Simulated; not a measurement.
# C4H4O (SMILES C#COC=C) at PBE/cc-pVDZ

What is the energy change on altering one bond length of C4H4O at PBE/cc-pVDZ? 

The calculation is run with an electronic-structure code.

49 further runs of the same task are left out: 49 set aside as unsound or not needed. Runs told in other sessions of the task aren't counted.

### 1 The structure to begin with

The species is C4H4O (9 atoms), meant as a singlet with charge 0. SMILES: `C#COC=C`. Geometry: relaxed at PBE0-D4/def2-TZVP. This is one conformer, not always the lowest.

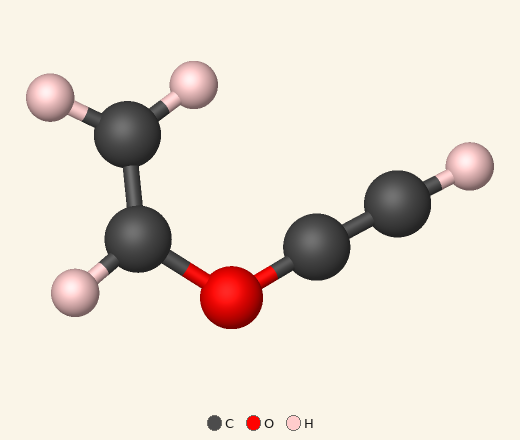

Viewed from a chosen angle; carbon dark grey, oxygen red, hydrogen pink.

### 2 A single-point energy at PBE/cc-pVDZ

File run.yaml:

```yaml
crystal:
  periodic: [false, false, false]
  atoms:
    - symbol: C
      position_ang: [0.660200, 1.980200, 0.871800]
    - symbol: C
      position_ang: [0.897000, 0.967400, 0.277900]
    - symbol: O
      position_ang: [1.206000, -0.111200, -0.369100]
    - symbol: C
      position_ang: [0.210700, -1.043500, -0.602500]
    - symbol: C
      position_ang: [-1.047000, -0.935700, -0.221200]
    - symbol: H
      position_ang: [0.461600, 2.882200, 1.397400]
    - symbol: H
      position_ang: [0.630300, -1.876400, -1.148800]
    - symbol: H
      position_ang: [-1.736800, -1.731900, -0.461900]
    - symbol: H
      position_ang: [-1.407900, -0.073700, 0.325400]
basis:
  gaussian:
    orbitals: cc-pVDZ
hamiltonian:
  xc: {name: PBE}
accuracy: high
output: {orbitals: {seedname: orbitals}}
```

Command:

```bash
$ dft run run.yaml --threads 1 --pin off --max-ram 2610MiB --events-out events.jsonl --progress --plain --runs-dir runs
```

What it wrote:

```text
Warning: RAYON_NUM_THREADS=1 ignored (pool sized by the plan → 1); use --threads N
Functional definition: PBE
  name "PBE"
  parameter kappa = 0.804
  parameter beta = 0.06672455060314922
  exchange = pbe_x(kappa = kappa, mu = beta*pi^2/3)
  correlation = pbe_c(beta = beta)
2045 factors; integrals over basis functions are off by at most 3.0e-9 eV
mean field evaluation 1: about -6240.3112 eV, gradient 5.9e1 eV
mean field evaluation 2: about -6229.7913 eV, gradient 8.3e1 eV
mean field evaluation 4: about -6249.2186 eV, gradient 4.3e0 eV
mean field evaluation 8: about -6249.2576 eV, gradient 3.9e-1 eV
mean field evaluation 16: about -6249.2579 eV, gradient 1.0e-5 eV
mean field -6249.25788552 eV, -229.6559913937 hartree, gradient 4.4e-8 eV, S^2 0.000000; 0 other end points of the search recorded, 0 dependent functions left out
reference -6249.25788858 eV, -229.6559915060 hartree; 18, 18 occupied and 72, 72 virtual orbitals, 2045 factors
Total energy: -6249.25788858 eV, -229.6559915060 hartree
```

Run time: 5.4 s. Hardware: 1 thread of Arm Neoverse V2, shared host; peak memory 0.23 GiB.

### 3 The distorted shape at the same level

File input.yaml:

```yaml
crystal:
  periodic: [false, false, false]
  atoms:
    - {symbol: C, position_ang: [0.763677, 2.099638, 0.907907]}
    - {symbol: C, position_ang: [1.000477, 1.086838, 0.314007]}
    - {symbol: O, position_ang: [1.309477, 0.008238, -0.332993]}
    - {symbol: C, position_ang: [0.314177, -0.924062, -0.566393]}
    - {symbol: C, position_ang: [-0.943523, -0.816262, -0.185093]}
    - {symbol: H, position_ang: [0.565077, 3.001638, 1.433507]}
    - {symbol: H, position_ang: [0.733777, -1.756962, -1.112693]}
    - {symbol: H, position_ang: [-1.736800, -1.731900, -0.461900]}
    - {symbol: H, position_ang: [-1.304423, 0.045738, 0.361507]}
basis:
  gaussian:
    orbitals: cc-pVDZ
accuracy: high
output: {orbitals: {seedname: orbitals}}
hamiltonian:
  xc: {name: PBE}
```

Command:

```bash
$ dft run input.yaml --threads 1 --pin off --max-ram 2610MiB --events-out events.jsonl --progress --plain --runs-dir runs
```

What it wrote, cut to the lines that bear on the results:

```text
Warning: RAYON_NUM_THREADS=1 ignored (pool sized by the plan → 1); use --threads N
[... 6 set-up lines as earlier in the session ...]
2047 factors; integrals over basis functions are off by at most 3.2e-9 eV
mean field evaluation 1: about -6240.3258 eV, gradient 5.7e1 eV
mean field evaluation 2: about -6230.7993 eV, gradient 8.0e1 eV
mean field evaluation 4: about -6248.9458 eV, gradient 4.2e0 eV
mean field evaluation 8: about -6248.9846 eV, gradient 3.5e-1 eV
mean field evaluation 16: about -6248.9849 eV, gradient 1.1e-5 eV
mean field -6248.98487119 eV, -229.6459583022 hartree, gradient 3.1e-8 eV, S^2 0.000000; 0 other end points of the search recorded, 0 dependent functions left out
reference -6248.98487431 eV, -229.6459584168 hartree; 18, 18 occupied and 72, 72 virtual orbitals, 2047 factors
Total energy: -6248.98487431 eV, -229.6459584168 hartree
```

Wall time 5.4 s (1 thread of Arm Neoverse V2, shared host); peak memory 0.23 GiB.

### 4 Summary of results

Level: PBE/cc-pVDZ.

| quantity | value |
| --- | --- |
| first shape: total energy | -229.65599 Eh |
| first shape: HOMO energy | -5.67 eV |
| first shape: LUMO energy | -0.74 eV |
| first shape: HOMO–LUMO gap | 4.93 eV |
| distorted shape: total energy | -229.64596 Eh |
| distorted shape: HOMO energy | -5.68 eV |
| distorted shape: LUMO energy | -0.74 eV |
| distorted shape: HOMO–LUMO gap | 4.95 eV |
| energy change with the C5–H8 bond stretched from 1.081 to 1.243 Å | 0.273 eV |

In words: With the C5–H8 bond stretched from 1.081 to 1.243 Å the energy rises by 0.27 eV (6.3 kcal/mol). The first shape isn't relaxed at this level, so the change isn't measured from a minimum.
